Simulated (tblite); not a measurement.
**Dissociation calculation, with input and output: C₂H₆OSi**

System: C₂H₆OSi, SMILES C=CO[SiH3].
Method: GFN1-xTB, R-SCC, ALPB solvent octanol (tblite 0.8.0).

The geometry comes from this level: GFN2-xTB.

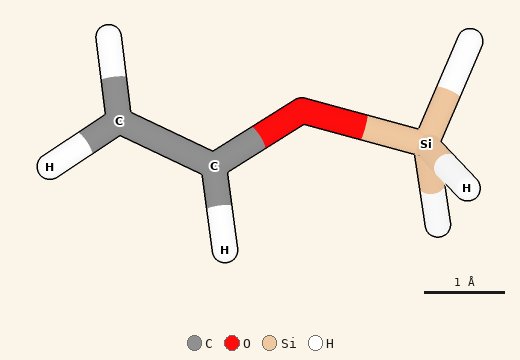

Fig. 1: The input geometry (stick view, seen at a tilt). Bond lengths as drawn: C–C 1.32 Å, C–H 1.07 to 1.08 Å, C–O 1.35 Å, H–Si 1.45 to 1.47 Å and O–Si 1.63 Å.

### Summary

```tsv
quantity	value
outcome	converged
total energy	−14.075170 hartree
basis functions	33
largest force	1.482 eV/Å
HOMO	−11.78 eV
LUMO	−6.47 eV
dipole moment	1.43 D
hardware	1 thread of Intel Xeon @ 2.50GHz (Skylake/Cascade Lake), 189 GiB of memory available, shared host
wall time	0.55 s
peak memory	0.069 GiB
```

### Input (script.py)
```python
"""GFN1-xTB bond snapping energies"""
import json
import numpy as np
from tblite.interface import Calculator
from rdkit import Chem

mol = Chem.MolFromMolFile("molecule.sdf", removeHs=False, sanitize=False)
symbols = [a.GetSymbol() for a in mol.GetAtoms()]
numbers = np.array([a.GetAtomicNum() for a in mol.GetAtoms()])
positions = mol.GetConformer().GetPositions() / 0.52917721

def run(atoms, charge, uhf):
    xtb = Calculator("GFN1-xTB", numbers[atoms], positions[atoms], charge=charge, uhf=uhf)
    xtb.set("verbosity", 0)
    xtb.add("alpb-solvation", "octanol")
    return xtb.singlepoint()

wfn = run(list(range(len(numbers))), 0, 0)
a, b = [1, 2, 3, 6, 7, 8, 9], [0, 4, 5]  # atoms on either side of the bond
channels = [[0, 0, 0, 0], [1, 1, -1, 1], [-1, 1, 1, 1]]  # charge and unpaired electrons of a, then of b
print(f"whole molecule: E = {wfn.get('energy'):.8f} Eh")
print("fragment a:", " ".join(symbols[i] for i in a), "  fragment b:", " ".join(symbols[i] for i in b))
de = []
for qa, na, qb, nb in channels:
    ea, eb = run(a, qa, na).get("energy"), run(b, qb, nb).get("energy")
    de.append(float(ea + eb - wfn.get("energy")))
    print(f"a({qa:+d}, {na}) + b({qb:+d}, {nb}): E(a) = {ea:.6f}, E(b) = {eb:.6f} Eh, snapping energy {de[-1] * 627.5095:.3f} kcal/mol")
out = {k: np.asarray(wfn.get(k)).tolist() for k in ("energy", "gradient", "charges", "dipole", "orbital-energies", "orbital-occupations")}
out.update(symbols=symbols, positions=(positions * 0.529177210903).tolist(), snap=de)
json.dump(out, open("results.json", "w"))
```

### File molecule.sdf
```

     RDKit          3D

 10  9  0  0  0  0  0  0  0  0999 V2000
   -0.9995    0.7843    1.6592 C   0  0  0  0  0  0  0  0  0  0  0  0
   -0.7098    0.3911    0.4309 C   0  0  0  0  0  0  0  0  0  0  0  0
    0.4694   -0.1759    0.1164 O   0  0  0  0  0  0  0  0  0  0  0  0
    1.0887   -0.7379   -1.2788 Si  0  0  0  0  0  4  0  0  0  0  0  0
   -1.9466    1.2348    1.8853 H   0  0  0  0  0  0  0  0  0  0  0  0
   -0.2952    0.6639    2.4626 H   0  0  0  0  0  0  0  0  0  0  0  0
   -1.4131    0.5080   -0.3864 H   0  0  0  0  0  0  0  0  0  0  0  0
    2.3845   -1.1795   -0.7958 H   0  0  0  0  0  0  0  0  0  0  0  0
    1.1629    0.3306   -2.2786 H   0  0  0  0  0  0  0  0  0  0  0  0
    0.2586   -1.8195   -1.8149 H   0  0  0  0  0  0  0  0  0  0  0  0
  2  1  2  0
  3  2  1  0
  4  3  1  0
  5  1  1  0
  6  1  1  0
  7  2  1  0
  8  4  1  0
  9  4  1  0
 10  4  1  0
M  END
$$$$
```

Command:
```bash
python script.py
```

### Output
```
whole molecule: E = -14.07516976 Eh
fragment a: C O Si H H H H   fragment b: C H H
a(+0, 0) + b(+0, 0): E(a) = -10.776136, E(b) = -3.009326 Eh, snapping energy 181.794 kcal/mol
a(+1, 1) + b(-1, 1): E(a) = -10.311922, E(b) = -3.364468 Eh, snapping energy 250.239 kcal/mol
a(-1, 1) + b(+1, 1): E(a) = -11.021149, E(b) = -2.494328 Eh, snapping energy 351.213 kcal/mol
```

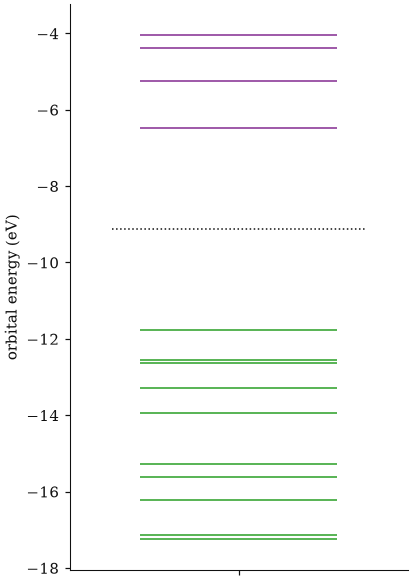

Fig. 2: Orbital energies near the frontier; the dotted line parts filled from empty levels, and levels within 0.02 eV of each other stand side by side. Highest filled −11.78 eV, lowest empty −6.47 eV, 5.31 eV apart.

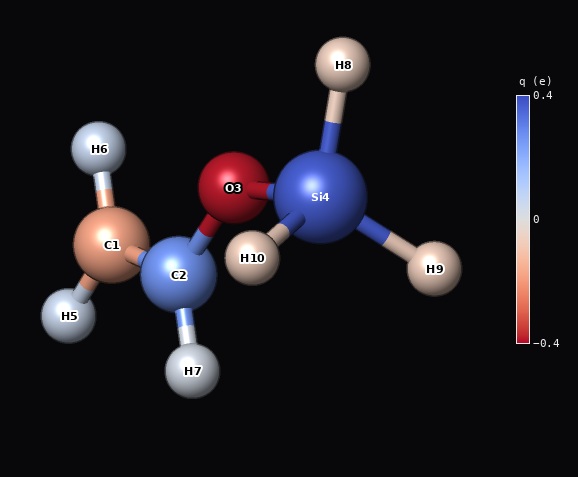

Fig. 3: Mulliken charges, as the colour of each atom (ball-and-stick view, seen at a tilt; atoms are numbered from 1 in the order of the input). By element: C −0.17 to +0.25, O −0.38, Si +0.37 and H −0.07 to +0.06 e.
